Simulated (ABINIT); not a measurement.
# Run report: HfBiO, positron calculation (part 1 of 2)

HfBiO (P-6m2, 3 atoms in the cell), computed with Kohn-Sham DFT of a periodic cell, AM05, JTH PAW PBE v2.0 sp, no spin polarisation (ABINIT 10.8.3).

The structure was built on a prototype by a generator; it need not be a known phase.

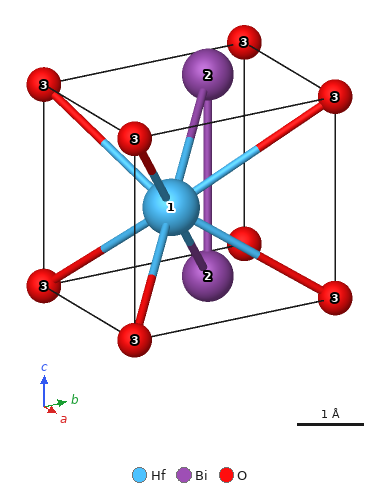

**Figure 1.** The structure as given in the input (ball-and-stick view of the cell of the calculation, seen slightly off an axis; atoms are numbered from 1 in the order of the input). An atom can appear more than once, as a periodic image.

**Key numbers**

| quantity | value |
| --- | --- |
| outcome | converged |
| space group (tolerance 0.01 Å) | P-6m2 (187) |
| electrons treated | 23 |
| free energy | −1953.4181 eV |
| positron lifetime (one of the program's estimates) | 152.2 ps |
| Fermi energy | −3.740 eV |
| gap on the k-point mesh | none (metallic) |
| pressure | −5.23 GPa |
| largest force (length of the vector) | under 0.001 eV/Å |
| hardware | 1 thread of AMD EPYC (Zen 5), 32 GiB of memory available, shared host |
| wall time | 5.2 s |
| peak memory | 0.11 GiB |

**Notes**

Settings chosen away from the usual ones: k set to [2, 2, 2] (from [5, 5, 6]). The settings depart from the standard set-up of this series, which can bear on the numbers. Points of doubt noted for this run: PAW basis incomplete for positron. Spin–orbit coupling is left out, which matters for Bi and Hf. The cell holds an odd number of electrons but the run has no spin polarisation, so a band is left half filled.

**The input**
```
# Datasets
ndtset 2

# Pseudopotentials
pp_dirpath "./"
pseudos "Hf.GGA_PBE-JTH.xml, Bi.GGA_PBE-JTH_sp.xml, O.GGA_PBE-JTH.xml"

# Structure
acell 3*1.0
rprim
     8.6359539032     0.0000000000     0.0000000000
    -4.3179675030     7.4789501862     0.0000000000
     0.0000000000     0.0000000000     5.9449272100
ntypat 3
znucl 72 83 8
natom 3
typat 1 2 3
xred
   0.6666700000   0.3333300000            1/2
   0.3333300000   0.6666700000            0.0
            0.0            0.0            0.0

# Plane-wave basis
ecut 23.0
pawecutdg 45.0

# Exchange and correlation
ixc -120135

# SCF cycle
nstep 80

# Output
iomode 3
prteig 0
prtebands 0
prtwf 0

# Dataset 1: electrons
kptopt1 1
ngkpt1 2 2 2
nshiftk1 1
shiftk1 0.0 0.0 0.0
nband1 16
occopt1 3
tsmear1 0.05 eV
tolvrs1 1.0e-10
prtden1 1

# Dataset 2: positron in the electrons' density
positron2 1
ixcpositron2 31
getden2 1
kptopt2 0
nkpt2 1
kpt2 0.0 0.0 0.0
nband2 1
occopt2 2
occ2 1.0
posocc2 1.0
toldfe2 1.0e-7
nline2 10
nnsclo2 2
optforces2 0
optstress2 0
prtden2 0
```

Launched with:
```bash
abinit run.abi > log 2>&1
```

**The program's output**
```
.Version 10.8.3 of ABINIT
 DATASET    1 : space group Am m 2 (# 38); Bravais oC (1-face-center ortho.)
================================================================================
 Values of the parameters that define the memory need for DATASET  1.
     intxc =       0    ionmov =       0      iscf =      17    lmnmax =      18
     lnmax =       6     mgfft =      40  mpssoang =       3    mqgrid =    3001
     natom =       3  nloc_mem =       2    nspden =       1   nspinor =       1
    nsppol =       1      nsym =       4    n1xccc =       1    ntypat =       3
    occopt =       3   xclevel =       2
       mpw =        1027          nfft =       43200          nkpt =           6
 PAW method is used; the additional fine FFT grid is defined by:
   mgfftf=        54    nfftf =    104976
================================================================================
================================================================================

 DATASET    2 : space group Am m 2 (# 38); Bravais oC (1-face-center ortho.)
================================================================================
 Values of the parameters that define the memory need for DATASET  2.
     intxc =       0    ionmov =       0      iscf =      17    lmnmax =      18
     lnmax =       6     mgfft =      40  mpssoang =       3    mqgrid =    3001
     natom =       3  nloc_mem =       2    nspden =       1   nspinor =       1
    nsppol =       1      nsym =       4    n1xccc =       1    ntypat =       3
    occopt =       2   xclevel =       2
       mpw =        1027          nfft =       43200          nkpt =           1
 PAW method is used; the additional fine FFT grid is defined by:
   mgfftf=        54    nfftf =    104976
================================================================================
================================================================================

--------------------------------------------------------------------------------
------------- Echo of variables that govern the present computation ------------
--------------------------------------------------------------------------------
 -outvars: echo values of preprocessed input variables --------
            acell      8.6359492548E+00  8.6359492548E+00  5.9449272100E+00 Bohr
              amu      1.78490000E+02  2.08980370E+02  1.59994000E+01
             ecut      2.30000000E+01 Hartree
           getden1          0
           getden2          1
              ixc     -120135
      ixcpositron1          1
      ixcpositron2         31
           jdtset        1    2
           kptopt1          1
           kptopt2          0
         kptrlatt        2    0    0      0    2    0      0    0    2
          kptrlen1     1.18898544E+01
          kptrlen2     3.00000000E+01
            natom           3
            nband1         16
            nband2          1
           ndtset           2
            ngfft          40      40      27
          ngfftdg          54      54      36
             nkpt1          6
             nkpt2          1
            nline1          4
            nline2         10
           nnsclo1          0
           nnsclo2          2
            nstep          80
             nsym           4
           ntypat           3
           occopt1          3
           occopt2          2
        optforces1          2
        optforces2          0
        optstress1          1
        optstress2          0
        pawecutdg      4.50000000E+01 Hartree
         positron1          0
         positron2          1
           prtden1          1
           prtden2          0
        prtebands           0
           prteig           0
            prtwf           0
            rprim      1.0000000000E+00 -9.3229667755E-07  0.0000000000E+00
                      -4.9999863677E-01  8.6602619085E-01  0.0000000000E+00
                       0.0000000000E+00  0.0000000000E+00  1.0000000000E+00
           shiftk1     0.00000000E+00  0.00000000E+00  0.00000000E+00
           shiftk2     5.00000000E-01  5.00000000E-01  5.00000000E-01
          spgroup          38
           toldfe1     0.00000000E+00 Hartree
           toldfe2     1.00000000E-07 Hartree
           tolvrs1     1.00000000E-10
           tolvrs2     0.00000000E+00
           tsmear1     1.83746611E-03 Hartree
           tsmear2     1.00000000E-02 Hartree
            typat      1  2  3
           useylm           1
           xangst      2.2849986949E+00  1.3192153866E+00  1.5729599989E+00
                      -1.8696450560E-05  2.6384746107E+00  0.0000000000E+00
                       0.0000000000E+00  0.0000000000E+00  0.0000000000E+00
            xcart      4.3180217314E+00  2.4929557818E+00  2.9724636050E+00
                      -3.5331171085E-05  4.9859944044E+00  0.0000000000E+00
                       0.0000000000E+00  0.0000000000E+00  0.0000000000E+00
             xred      6.6667000000E-01  3.3333000000E-01  5.0000000000E-01
                       3.3333000000E-01  6.6667000000E-01  0.0000000000E+00
                       0.0000000000E+00  0.0000000000E+00  0.0000000000E+00
            znucl       72.00000   83.00000    8.00000

================================================================================

 chkinp: Checking input parameters for consistency, jdtset=   1.

 chkinp: Checking input parameters for consistency, jdtset=   2.

================================================================================
== DATASET  1 ==================================================================

--- !DatasetInfo
iteration_state: {dtset: 1, }
dimensions: {natom: 3, nkpt: 6, mband: 16, nsppol: 1, nspinor: 1, nspden: 1, mpw: 1027, }
cutoff_energies: {ecut:  23.0, pawecutdg:  45.0, }
electrons: {nelect:   2.30000000E+01, charge:   0.00000000E+00, occopt:   3.00000000E+00, tsmear:   1.83746611E-03, }
meta: {optdriver: 0, ionmov: 0, optcell: 0, iscf: 17, paral_kgb: 0, }
...

 Real(R)+Recip(G) space primitive vectors, cartesian coordinates (Bohr,Bohr^-1):
 R(1)=  8.6359493 -0.0000081  0.0000000  G(1)=  0.1157951  0.0668541  0.0000000
 R(2)= -4.3179629  7.4789582  0.0000000  G(2)=  0.0000001  0.1337085  0.0000000
 R(3)=  0.0000000  0.0000000  5.9449272  G(3)=  0.0000000  0.0000000  0.1682106
 Unit cell volume ucvol=  3.8397018E+02 bohr^3
 Angles (23,13,12)=  9.00000000E+01  9.00000000E+01  1.19999963E+02 degrees

 Coarse grid specifications (used for wave-functions):

 getcut: wavevector=  0.0000  0.0000  0.0000  ngfft=  40  40  27
         ecut(hartree)=     23.000   => boxcut(ratio)=   2.02581

 Fine grid specifications (used for densities):

 getcut: wavevector=  0.0000  0.0000  0.0000  ngfft=  54  54  36
         ecut(hartree)=     45.000   => boxcut(ratio)=   2.00532

--- Pseudopotential description ------------------------------------------------
- pspini: atom type   1  psp file is ./Hf.GGA_PBE-JTH.xml
 Pseudopotential format is: paw10
 basis_size (lnmax)=  6 (lmn_size= 18), orbitals=   0   0   1   1   2   2
 Spheres core radius: rc_sph= 2.41119446
 Shapefunction is SIN type: shapef(r)=[sin(pi*r/rshp)/(pi*r/rshp)]**2
 Radius for shape functions =  2.41119446
 Compensation charge density is not taken into account in XC energy/potential

- pspini: atom type   2  psp file is ./Bi.GGA_PBE-JTH_sp.xml
 Pseudopotential format is: paw10
 basis_size (lnmax)=  4 (lmn_size=  8), orbitals=   0   0   1   1
 Spheres core radius: rc_sph= 2.90574018
 Shapefunction is SIN type: shapef(r)=[sin(pi*r/rshp)/(pi*r/rshp)]**2
 Radius for shape functions =  2.20555141
 Compensation charge density is not taken into account in XC energy/potential

- pspini: atom type   3  psp file is ./O.GGA_PBE-JTH.xml
 Pseudopotential format is: paw10
 basis_size (lnmax)=  4 (lmn_size=  8), orbitals=   0   0   1   1
 Spheres core radius: rc_sph= 1.41465230
 Shapefunction is SIN type: shapef(r)=[sin(pi*r/rshp)/(pi*r/rshp)]**2
 Radius for shape functions =  1.20231231
 Compensation charge density is not taken into account in XC energy/potential

   4.74090931E+03                                ecore*ucvol(ha*bohr**3)
--------------------------------------------------------------------------------

================================================================================

--- !BeginCycle
iteration_state: {dtset: 1, }
solver: {iscf: 17, nstep: 80, nline: 4, wfoptalg: 10, }
tolerances: {tolvrs: 1.00E-10, }
...

     iter   Etot(hartree)      deltaE(h)  residm     nres2
 ETOT  1  -70.734329521294    -7.073E+01 1.262E+00 3.439E+00
 ETOT  2  -71.823046923612    -1.089E+00 3.314E-02 1.309E+01
 ETOT  3  -71.800158249303     2.289E-02 1.544E-02 3.721E+00
 ETOT  4  -71.788841236390     1.132E-02 1.238E-03 5.283E-01
 ETOT  5  -71.786856822572     1.984E-03 1.369E-03 5.576E-02
 ETOT  6  -71.786800405347     5.642E-05 4.943E-04 5.231E-03
 ETOT  7  -71.786791299604     9.106E-06 1.661E-04 2.507E-04
 ETOT  8  -71.786790720012     5.796E-07 3.986E-04 1.264E-05
 ETOT  9  -71.786790704824     1.519E-08 1.262E-04 1.151E-06
 ETOT 10  -71.786790697727     7.098E-09 3.113E-04 7.436E-08
 ETOT 11  -71.786790698122    -3.952E-10 8.379E-05 5.844E-09
 ETOT 12  -71.786790698083     3.924E-11 2.364E-04 2.221E-09
 ETOT 13  -71.786790698020     6.304E-11 4.900E-05 5.939E-11

 At SCF step   13       nres2   =  5.94E-11 < tolvrs=  1.00E-10 =>converged.

 Cartesian components of stress tensor (hartree/bohr^3)
  sigma(1 1)= -1.32139991E-04  sigma(3 2)=  0.00000000E+00
  sigma(2 2)= -1.32193989E-04  sigma(3 1)=  0.00000000E+00
  sigma(3 3)=  7.98011538E-04  sigma(2 1)= -4.67640314E-08

--- !ResultsGS
iteration_state: {dtset: 1, }
comment   : Summary of ground state results
lattice_vectors:
- [  8.6359493,  -0.0000081,   0.0000000, ]
- [ -4.3179629,   7.4789582,   0.0000000, ]
- [  0.0000000,   0.0000000,   5.9449272, ]
lattice_lengths: [   8.63595,    8.63595,    5.94493, ]
lattice_angles: [ 90.000,  90.000, 120.000, ] # degrees, (23, 13, 12)
lattice_volume:   3.8397018E+02
convergence: {deltae:  6.304E-11, res2:  5.939E-11, residm:  4.900E-05, diffor: null, }
etotal    :  -7.17867907E+01
entropy   :   0.00000000E+00
fermie    :  -1.37430695E-01
cartesian_stress_tensor: # hartree/bohr^3
- [ -1.32139991E-04,  -4.67640314E-08,   0.00000000E+00, ]
- [ -4.67640314E-08,  -1.32193989E-04,   0.00000000E+00, ]
- [  0.00000000E+00,   0.00000000E+00,   7.98011538E-04, ]
pressure_GPa:  -5.2338E+00
xred      :
- [  6.6667E-01,   3.3333E-01,   5.0000E-01, Hf]
- [  3.3333E-01,   6.6667E-01,   0.0000E+00, Bi]
- [  0.0000E+00,   0.0000E+00,   0.0000E+00,  O]
cartesian_forces: # hartree/bohr
- [ -4.92440336E-06,   2.84311384E-06,  -0.00000000E+00, ]
- [  6.95787952E-06,  -4.01714524E-06,  -0.00000000E+00, ]
- [ -2.03347616E-06,   1.17403141E-06,  -0.00000000E+00, ]
force_length_stats: {min:   2.34805772E-06, max:   8.03427304E-06, mean:   5.35618203E-06, }
...

 Integrated electronic density in atomic spheres:
 ------------------------------------------------
 Atom  Sphere_radius  Integrated_density
    1        2.41119          9.38812858
    2        2.90574          3.85016541
    3        1.41465          4.38424032

================================================================================
```
